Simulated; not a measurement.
# Scatterers in a linear Ag chain

Wanted: T(E), conductance and thermopower of the chain with each of a few defects.

Program: an electronic-structure code. Level of theory: DFT PBE, plane waves, PAW; relaxation of a chain's period, in the first sound run; inputs show where later runs differ. Results are calculated unless marked as measured.

## (1) Set-up

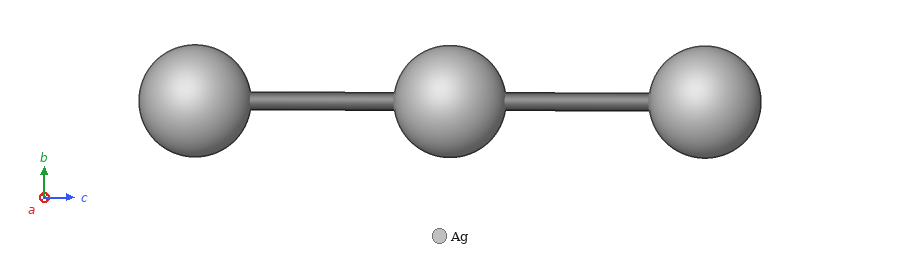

The starting structure, seen from the side, with the c axis across the page (silver light grey). 1×1×2 cells are drawn. Some periodic images of atoms are drawn too.

The cell holds 1 atom: 1 Ag. Cell: a = 7.500 Å, b = 7.500 Å, c = 2.697 Å, α = 90.0°, β = 90.0°, γ = 90.0°. Vacuum lies along a and b. The structure's axis is c.

## (2) Relaxation of atoms and period

Band widths follow the bond lengths, so the chain is relaxed first. The atoms and the third cell vector are free; the box across stays fixed as vacuum. Moments are seeded so that a magnetic state can form if it lies lower. A Fermi-Dirac smearing is set since the result may be a metal. The pressure printed is a third of the stress's trace over the whole box, vacuum included; only the stress along the axis is relaxed.

Input file input.yaml:

```yaml
crystal:
  lattice:
    - [7.5, 0.0, 0.0]
    - [0.0, 7.5, 0.0]
    - [0.0, 0.0, 2.697]
  atoms:
    - { symbol: Ag, position: [0.5, 0.5, 0.0], spin: 0.5 }
magnetization:
  spin_polarized: true
kpoints:
  mp_grid: { grid: [1, 1, 30] }
scf:
  occupations: { method: fermi_dirac, width: 0.05 }
hamiltonian:
  xc: pbe
relax:
  cell: { fix: [a, b, alpha, beta, gamma] }
  max_steps: 60
```

Launch:

```bash
$ dft run input.yaml --threads 4 --pin off --max-ram 8192MiB --backend cpu --events-out ev --progress --plain --runs-dir out
```

Numbers of over 12 decimals in the logs are rounded to 6 here.

Log:

```text
Engine: dft, aarch64-unknown-linux-gnu
Pseudopotentials: kind: paw
Pseudopotential: Ag, paw, valence charge 19, recommended cutoff 420 eV (normal), Ag.paw
Functional definition: PBE
  parameter kappa = 0.804
  parameter beta = 0.066725
  exchange = pbe_x(kappa = kappa, mu = beta*pi^2/3)
  correlation = pbe_c(beta = beta)
Crystal: 1 atoms, lattice volume = 151.706 Å³
Basis set: ecut = 420 eV, 3017 PW (Γ), exchange–correlation on 108×108×40 points (8 copies of the dense FFT grid, shifted against one another)
Bands: 14, of which v1, the nominal top of the filled ones, is band 10 counted from 1 (9 counted from 0)
Symmetry: 16 space group operations
Space group: P4/mmm (ITA 123), of the structure as read, at distance tolerance 5.3e-5 Å
Magnetic group: BNS 123.339 (UNI 999), of the structure as read, at distance tolerance 5.3e-5 Å
k-points: 16 of 30
Non-local potential: Ag, projectors of the file, l = 0: 3, l = 1: 2, l = 2: 2, l = 3: 1
PAW form: soft (Blöchl's): semilocal exchange-correlation on the pseudo side does not see the compensation charge
PAW one-centre angular grid: Ag, 590 points (default); XC on 64 Gauss nodes
Initial density: superposition of atomic densities (neutral atoms: chi_scale 0, normalization atom)
Starting moments: Σ|m| = 0.5 μB on 1 of 1 site
Initial wavefunctions: pseudopotential atomic-orbital guess
Functional: x = pbe(κ = 0.804, μ = 0.219515), c = pbe(β = 0.066725)
iter 1 solved again at ethr=3.23e-4 eV; its pass at ethr=3.10e-3 eV (dr2=6.13e-2 eV) is discarded
SCF iter   1: F=—  HF=-7589.186951 eV  |F-HF|=—  |Δ(HF+E_count)|=         —  Δρ=1.42e-2 (↑1.42e-2 ↓8.91e-3)  dr2=6.35e-2  dr2_m=1.79e-1  M=0.013 μB ∫|m|=0.036 μB  β_m=0.30  ethr=3.23e-4  ⟨swp⟩=1.0  Hψ=2863  notcnv=0
preconditioner: auto → Resta (q_TF=auto, 1.930 Å⁻¹)  ε∞=2.6  [insulator: Δε(μ)=0.210 eV  Ē_g=7.910 eV  σ=0.050 eV  W_gap=0.78  n_scr=20 (ndim 8)  ℏωp=10.0 eV  f_vac=0.721  D(μ)=0.29/eV (n_scr^D=0)  ε∞_Penn≈2.6  vacuum switching on, ρ_ref=4.5e-3 e/Å³]
spin=Collinear: Resta preconditioning applied to the charge; magnetization (m = ρ↑ − ρ↓) channel mixes plain (no charge-response kernel on spin).
SCF iter   2: F=—  HF=-7589.194724 eV  |F-HF|=—  |Δ(HF+E_count)|=   7.77e-3  Δρ=9.03e-3 (↑9.03e-3 ↓7.55e-3)  dr2=1.16e-2  dr2_m=9.29e-2  M=0.008 μB ∫|m|=0.027 μB  β_m=0.30  ethr=3.23e-4  ⟨swp⟩=2.4  Hψ=716  notcnv=0
SCF iter   3: F=—  HF=-7589.204277 eV  |F-HF|=—  |Δ(HF+E_count)|=   9.55e-3  Δρ=6.05e-3 (↑5.83e-3 ↓6.05e-3)  dr2=2.26e-3  dr2_m=4.81e-2  M=0.005 μB ∫|m|=0.020 μB  β_m=0.30  ethr=6.08e-5  ⟨swp⟩=2.0  Hψ=740  notcnv=0
SCF iter   4: F=—  HF=-7589.209902 eV  |F-HF|=—  |Δ(HF+E_count)|=   5.63e-3  Δρ=4.24e-3 (↑4.24e-3 ↓4.22e-3)  dr2=7.52e-5  dr2_m=2.49e-2  M=0.003 μB ∫|m|=0.016 μB  β_m=0.30  ethr=1.19e-5  ⟨swp⟩=2.4  Hψ=765  notcnv=0
SCF iter   5: F=—  HF=-7589.212539 eV  |F-HF|=—  |Δ(HF+E_count)|=   2.64e-3  Δρ=3.06e-3 (↑3.06e-3 ↓3.04e-3)  dr2=3.75e-5  dr2_m=1.29e-2  M=0.002 μB ∫|m|=0.012 μB  β_m=0.30  ethr=3.96e-7  ⟨swp⟩=2.0  Hψ=621  notcnv=0
SCF iter   6: F=—  HF=-7589.213885 eV  |F-HF|=—  |Δ(HF+E_count)|=   1.35e-3  Δρ=2.20e-3 (↑2.20e-3 ↓2.19e-3)  dr2=9.24e-7  dr2_m=6.69e-3  M=0.001 μB ∫|m|=0.009 μB  β_m=0.30  ethr=1.97e-7  ⟨swp⟩=2.0  Hψ=697  notcnv=0
SCF iter   7: F=—  HF=-7589.214578 eV  |F-HF|=—  |Δ(HF+E_count)|=   6.93e-4  Δρ=1.58e-3 (↑1.58e-3 ↓1.58e-3)  dr2=3.84e-7  dr2_m=3.48e-3  M=0.001 μB ∫|m|=0.007 μB  β_m=0.30  ethr=4.86e-9  ⟨swp⟩=3.3  Hψ=952  notcnv=0
Mixer restart at iter 7: flushing history
spin-set hold released at iteration 7 (site moments contracting): the magnetisation degrees of freedom join the quasi-Newton model from the next iteration; the mixer history was flushed
SCF iter   8: F=—  HF=-7589.214934 eV  |F-HF|=—  |Δ(HF+E_count)|=   3.56e-4  Δρ=1.14e-3 (↑1.14e-3 ↓1.14e-3)  dr2=2.18e-7  dr2_m=1.81e-3  M=0.001 μB ∫|m|=0.005 μB  β_m=0.65  ethr=2.02e-9  ⟨swp⟩=3.0  Hψ=910  notcnv=0
SCF iter   9: F=—  HF=-7589.215314 eV  |F-HF|=—  |Δ(HF+E_count)|=   3.80e-4  Δρ=1.54e-5 (↑1.40e-5 ↓1.54e-5)  dr2=1.04e-8  dr2_m=2.99e-7  M=-0.000 μB ∫|m|=0.000 μB  β_m=0.82  ethr=1.15e-9  ⟨swp⟩=3.4  Hψ=1026  notcnv=0
SCF iter  10: F=—  HF=-7589.215298 eV  |F-HF|=—  |Δ(HF+E_count)|=   1.65e-5  Δρ=5.91e-6 (↑5.91e-6 ↓4.25e-6)  dr2=6.11e-9  dr2_m=3.50e-8  M=-0.000 μB ∫|m|=0.000 μB  β_m=0.91  ethr=5.47e-11  ⟨swp⟩=4.1  Hψ=1334  notcnv=0
SCF iter  11: F=—  HF=-7589.215298 eV  |F-HF|=—  |Δ(HF+E_count)|=   7.95e-8  Δρ=2.42e-6 (↑1.78e-6 ↓2.42e-6)  dr2=2.16e-8  dr2_m=2.34e-10  M=-0.000 μB ∫|m|=0.000 μB  β_m=0.69  ethr=3.21e-11  ⟨swp⟩=3.5  Hψ=1258  notcnv=0
SCF iter  12: F=—  HF=-7589.215298 eV  |F-HF|=—  |Δ(HF+E_count)|=   6.39e-9  Δρ=2.18e-7 (↑2.18e-7 ↓1.83e-7)  dr2=3.16e-11  dr2_m=4.89e-11  M=-0.000 μB ∫|m|=0.000 μB  β_m=0.84  ethr=3.21e-11  ⟨swp⟩=3.1  Hψ=1187  notcnv=0
SCF iter  13: F=-7589.215298 eV  HF=-7589.215298 eV  |F-HF|=1.73e-11  |Δ(HF+E_count)|=  1.00e-10  Δρ=2.44e-8 (↑2.12e-8 ↓2.44e-8)  dr2=1.07e-12  dr2_m=3.26e-13  M=-0.000 μB ∫|m|=0.000 μB  ethr=1.00e-12  ⟨swp⟩=2.0  Hψ=881  notcnv=0
WARN: the starting moments were not kept: the SCF closed with an absolute magnetisation of 5.4e-7 μB, where they sum to 0.5 μB in size (1 site). That is at most 0.1 of that sum. Measured as dr2_m measures the in/out step, that magnetisation stands 6.5e-14 eV from none, at or under the dr2_threshold of 1.0e-7 eV: it is no larger than a step whose dr2_m would equal this threshold. The system may hold no moment; this SC [...]
SCF 1 converged in 13 iterations: F = -7589.215298 eV  dr2 = 1.07e-12
  greatest PAW one-centre occupation: 1.000 electrons in one spin orbital (limit 2), on the Ag atom at site 0 (counted from 0), in its partial waves of l = 0
relax step   1: F+E_penalty+E_count = -7589.21529763 eV  Δ(F+E_penalty+E_count) = +0.000e0 eV  max|allowed force component| = 0.000e0 eV/Å  Δτ_max = 0.0000 Å  P = -0.245 GPa  Ω = 151.706 Å³  fix = [a, b, alpha, beta, gamma]  reactions: a -0.140, b -0.140 GPa  (13 SCF iters, dr2 threshold 1.00e-7 eV, accepted)
Crystal: 1 atoms, lattice volume = 150.507 Å³
Basis set: ecut = 420 eV, 3009 PW (Γ), exchange–correlation on 108×108×40 points (8 copies of the dense FFT grid, shifted against one another)
Initial density: handed on by an earlier stage of this run
Starting moments: Σ|m| = 0.5 μB on 1 of 1 site; this step starts from the density that it was given
Initial wavefunctions: those handed on with the density
iter 1 solved again at ethr=1.43e-7 eV; its pass at ethr=3.10e-3 eV (dr2=2.73e-5 eV) is discarded
[...]
preconditioner: auto → Resta (q_TF=auto, 1.935 Å⁻¹)  ε∞=2.5  [insulator: Δε(μ)=0.333 eV  Ē_g=8.200 eV  σ=0.050 eV  W_gap=0.93  n_scr=20 (ndim 8)  ℏωp=10.1 eV  f_vac=0.729  D(μ)=0.18/eV (n_scr^D=0)  ε∞_Penn≈2.5  vacuum switching on, ρ_ref=4.9e-3 e/Å³]
spin=Collinear: Resta preconditioning applied to the charge; magnetization (m = ρ↑ − ρ↓) channel mixes plain (no charge-response kernel on spin).
SCF iter   2: F=—  HF=-7589.218878 eV  |F-HF|=—  |Δ(HF+E_count)|=   4.97e-6  Δρ=9.22e-5 (↑9.22e-5 ↓4.90e-5)  dr2=6.77e-6  dr2_m=5.31e-6  M=0.000 μB ∫|m|=0.000 μB  β_m=0.42  ethr=1.85e-7  ⟨swp⟩=2.3  Hψ=640  notcnv=0
SCF iter   3: F=—  HF=-7589.218880 eV  |F-HF|=—  |Δ(HF+E_count)|=   2.31e-6  Δρ=3.62e-5 (↑3.62e-5 ↓2.51e-5)  dr2=9.84e-7  dr2_m=9.63e-7  M=0.000 μB ∫|m|=0.000 μB  β_m=0.61  ethr=3.56e-8  ⟨swp⟩=2.3  Hψ=614  notcnv=0
iter 4 did not close the SCF: its close was put off for a magnetic moment that had not settled (scf_convergence_deferred on its scf_iter line)
SCF iter   4: F=-7589.218881 eV  HF=-7589.218881 eV  |F-HF|=5.23e-9  |Δ(HF+E_count)|=   8.19e-7  Δρ=2.50e-6 (↑2.50e-6 ↓2.11e-6)  dr2=3.37e-8  dr2_m=4.08e-9  M=0.000 μB ∫|m|=0.000 μB  β_m=0.81  ethr=5.26e-10  ⟨swp⟩=2.6  Hψ=1648  notcnv=0
iter 5 did not close the SCF: its close was put off for a magnetic moment that had not settled (scf_convergence_deferred on its scf_iter line)
SCF iter   5: F=-7589.218881 eV  HF=-7589.218881 eV  |F-HF|=3.64e-12  |Δ(HF+E_count)|=  3.17e-10  Δρ=4.19e-7 (↑3.30e-7 ↓4.19e-7)  dr2=7.26e-10  dr2_m=6.32e-11  M=0.000 μB ∫|m|=0.000 μB  β_m=0.90  ethr=1.77e-10  ⟨swp⟩=2.0  Hψ=1368  notcnv=0
SCF iter   6: F=-7589.218881 eV  HF=-7589.218881 eV  |F-HF|=1.27e-11  |Δ(HF+E_count)|=  1.62e-10  Δρ=7.18e-8 (↑7.18e-8 ↓5.31e-8)  dr2=1.70e-11  dr2_m=1.19e-12  M=0.000 μB ∫|m|=0.000 μB  ethr=3.82e-12  ⟨swp⟩=1.0  Hψ=1188  notcnv=0
the starting moments were not kept: the SCF closed with an absolute magnetisation of 3.3e-7 μB, where they sum to 0.5 μB in size (1 site). That is at most 0.1 of that sum. Measured as dr2_m measures the in/out step, that magnetisation stands 3.2e-14 eV from none, at or under the dr2_threshold of 1.0e-7 eV: it is no larger than a step whose dr2_m would equal this threshold.
SCF 3 converged in 6 iterations: F = -7589.218881 eV  dr2 = 1.70e-11
relax step   3: F+E_penalty+E_count = -7589.21888123 eV  Δ(F+E_penalty+E_count) = -9.219e-4 eV  max|allowed force component| = 0.000e0 eV/Å  Δτ_max = 0.0000 Å  P = -0.085 GPa  Ω = 149.237 Å³  energy of the carried Pulay correction = +1.530e-4 eV  fix = [a, b, alpha, beta, gamma]  reactions: a -0.141, b -0.141 GPa  (6 SCF iters, dr2 threshold 1.00e-7 eV, accepted)
Basis set: ecut = 420 eV, 3009 PW (Γ), exchange–correlation on 108×108×36 points (8 copies of the dense FFT grid, shifted against one another)
Initial wavefunctions: pseudopotential atomic-orbital guess (no wavefunctions were taken with the density)
iter 1 solved again at ethr=1.99e-7 eV; its pass at ethr=3.10e-3 eV (dr2=3.79e-5 eV) is discarded
SCF iter   1: F=—  HF=-7589.218715 eV  |F-HF|=—  |Δ(HF+E_count)|=         —  Δρ=1.15e-5 (↑1.14e-5 ↓1.15e-5)  dr2=1.30e-7  dr2_m=1.19e-12  M=-0.000 μB ∫|m|=0.000 μB  β_m=0.30  ethr=1.99e-7  ⟨swp⟩=3.0  Hψ=3502  notcnv=0
preconditioner: auto → Resta (q_TF=auto, 1.935 Å⁻¹)  ε∞=2.5  [insulator: Δε(μ)=0.335 eV  Ē_g=8.205 eV  σ=0.050 eV  W_gap=0.93  n_scr=20 (ndim 8)  ℏωp=10.1 eV  f_vac=0.728  D(μ)=0.18/eV (n_scr^D=0)  ε∞_Penn≈2.5  vacuum switching on, ρ_ref=4.9e-3 e/Å³]
spin=Collinear: Resta preconditioning applied to the charge; magnetization (m = ρ↑ − ρ↓) channel mixes plain (no charge-response kernel on spin).
SCF iter   2: F=—  HF=-7589.218717 eV  |F-HF|=—  |Δ(HF+E_count)|=   1.83e-6  Δρ=7.63e-6 (↑7.61e-6 ↓7.63e-6)  dr2=5.27e-8  dr2_m=6.70e-13  M=0.000 μB ∫|m|=0.000 μB  β_m=0.50  ethr=6.87e-10  ⟨swp⟩=2.7  Hψ=734  notcnv=0
SCF iter   3: F=—  HF=-7589.218717 eV  |F-HF|=—  |Δ(HF+E_count)|=   7.10e-8  Δρ=2.12e-6 (↑2.12e-6 ↓2.12e-6)  dr2=3.68e-9  dr2_m=7.82e-14  M=0.000 μB ∫|m|=0.000 μB  β_m=0.54  ethr=2.77e-10  ⟨swp⟩=2.4  Hψ=700  notcnv=0
SCF iter   4: F=—  HF=-7589.218717 eV  |F-HF|=—  |Δ(HF+E_count)|=   8.22e-9  Δρ=2.60e-7 (↑2.60e-7 ↓2.59e-7)  dr2=9.27e-11  dr2_m=5.15e-15  M=0.000 μB ∫|m|=0.000 μB  β_m=0.77  ethr=1.94e-11  ⟨swp⟩=2.0  Hψ=745  notcnv=0
SCF iter   5: F=-7589.218717 eV  HF=-7589.218717 eV  |F-HF|=5.46e-12  |Δ(HF+E_count)|=  6.38e-10  Δρ=2.22e-8 (↑2.19e-8 ↓2.22e-8)  dr2=1.75e-12  dr2_m=3.42e-16  M=-0.000 μB ∫|m|=0.000 μB  ethr=1.00e-12  ⟨swp⟩=5.4  Hψ=1682  notcnv=0
the starting moments were not kept: the SCF closed with an absolute magnetisation of 3.4e-9 μB, where they sum to 0.5 μB in size (1 site). That is at most 0.1 of that sum. Measured as dr2_m measures the in/out step, that magnetisation stands 2.9e-18 eV from none, at or under the dr2_threshold of 1.0e-11 eV: it is no larger than a step whose dr2_m would equal this threshold.
SCF 4 converged in 5 iterations: F = -7589.218717 eV  dr2 = 1.75e-12
relax step   4: F+E_penalty+E_count = -7589.21871660 eV  Δ(F+E_penalty+E_count) = +1.646e-4 eV  max|allowed force component| = 0.000e0 eV/Å  Δτ_max = 0.0000 Å  P = -0.085 GPa  Ω = 149.237 Å³  fix = [a, b, alpha, beta, gamma]  reactions: a -0.141, b -0.141 GPa  stress off target by 2.69e-2 GPa on what of the cell is left free  SCF on the basis re-selected at this cell (its energy is not comparable with the rows above)  (5 SCF iters)
basis re-selected at this cell: Δ(F+E_penalty+E_count) = +1.646e-4 eV, ΔP = +0.001 GPa vs the last step (what re-selecting the basis moved, of the pressure what is left beyond the Pulay correction that the steps carried, after the strain that the cell walked since its last selection, with what the two solves' SCF thresholds leave and, on support functions, any second-order correction that the steps lacked; it is no measure of the basis error at this ecutwfc). The dense FFT grid was sized anew with the basis: this SCF ran on 54×54×18 points, the steps before it on 54×54×20, so part of this shift can come from that change (see relax.cell in the input reference). [rest of the remark cut]
SCF converged after 5 iterations
Magnetization: -0.0000 μB (9.5000 up, 9.5000 down)
Absolute magnetization: 0.0000 μB (∫|ρ↑−ρ↓|, with the PAW one-centre terms)
Spin contamination: 0.0000 ħ² per cell (⟨S²⟩ above its minimum at these occupations)
Per-site moments (μB) at R_I (Å): [(-2.869930411379219e-10, 1.094405)]
Free energy (F): -7589.218717 eV
Harris-Foulkes:  -7589.218717 eV  (|F-HF|=5.46e-12)
Internal energy: -7589.216731 eV  (E = F + TS)
E sigma→0 (E₀):  -7589.217724 eV
Entropy (-TS):   -0.001985 eV (-1.985 meV/atom)
Fermi energy:    -2.609558 eV
--- Per-component energies (eV) ---
  E_band       = -582.609351
  E_kinetic    = 528.410347
  E_local      = -6161.629946  (includes V_loc(G=0)·N_el)
  E_nonlocal   = 81.859226
  E_hartree    = 2808.261543
  E_xc         = -182.766158
  E_vxc        = -231.804094  (∫ρ·V_xc dr)
  E_paw        = -3904.525845  (= ΣΔE_a)
  E_vpaw       = -415.968394  (= ΣTr[D̂ρ^β])
  E_aug_tail   = 0.000317  (compensation charges beyond the density's cutoff)
  E_ewald      = -758.826215
  E_smearing   = -0.001985  (= −TS)
  E_closure    = 0.000000  (closes the sum)
  Σ components = -7589.218717   (vs F -7589.218717, Δ=0.00e0)
--- Forces (eV/Å), atoms counted from 1 ---
  atom   1  Ag     0.00000000     0.00000000     0.00000000
  max |Σ_I F_I| component: 7.57e-29 eV/Å
--- Stress (GPa, compression-positive) ---
       -0.140509       0.000000      -0.000000
        0.000000      -0.140509      -0.000000
       -0.000000      -0.000000       0.026945
  P = ⅓ Tr σ = -0.0847 GPa (-0.847 kbar)
--- Relaxed structure (3 steps of the walk, 3 accepted, 1 SCFs on fresh bases) ---
  F+E_penalty+E_count = -7589.21871660 eV   max|allowed force component| = 0.000e0 eV/Å   (the final SCF, on the basis selected at the relaxed cell)
  cell:  # Å, volume = 149.2370 Å³
    - [7.5, 0, 0]
    - [0, 7.5, 0]
    - [0, 0, 2.653102]
  atoms:
    - { symbol: Ag, position: [0.5, 0.5, 0] }
```

Wall time 4.7 s (4 threads of Arm Neoverse V2, shared host); peak memory 0.39 GiB.

Step by step:

| step | energy less that of the first step (eV) | largest force component (eV/Å) | pressure (GPa) | volume (Å³) |
| --- | --- | --- | --- | --- |
| 1 | 0.0000 | 0.0000 | -0.24 | 151.71 |
| 2 | -0.0027 | 0.0000 | -0.17 | 150.51 |
| 3 | -0.0036 | 0.0000 | -0.09 | 149.24 |
| 4* | -0.0034 | 0.0000 | -0.08 | 149.24 |

Relaxation steps marked * repeat the geometry before them on a plane-wave basis chosen anew for their cell, so energy and pressure can jump there.

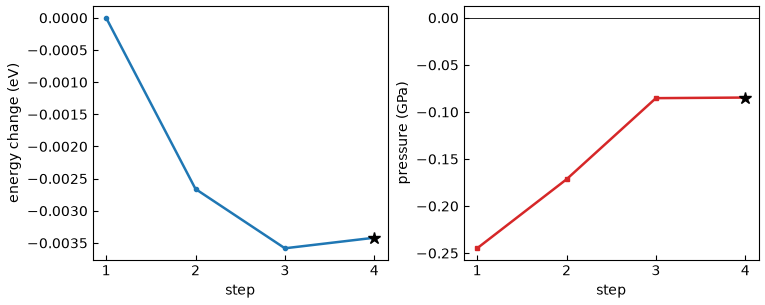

Energy and pressure along the relaxation. Stars mark steps on a basis chosen anew.

| cell as run | before | after | change |
| --- | --- | --- | --- |
| c (Å) | 2.697 | 2.653 | -1.6 % |

Final coordinates:

```xyz
1
Lattice="7.5000 0.0000 0.0000 0.0000 7.5000 0.0000 0.0000 0.0000 2.6531" Properties=species:S:1:pos:R:3
Ag    3.7500    3.7500    0.0000
```

Numbers from this step:

```yaml
energy_at_zero_smearing: -7589.2177 eV
cell_length_along_the_wire: 2.653 Å
```

The cell's length comes to 2.653 Å with no moment.

[end of part 1 of 6]

[Logs are printed without paths, hosts, clocks, repeated set-up lines and the standing remarks that a program may print on its own settings, such as how far it seeks lower states.]

[Hosts, paths, dates, database ids (printed as entryN), source tags and the programs' standing remarks are cut or masked in the printed files.]
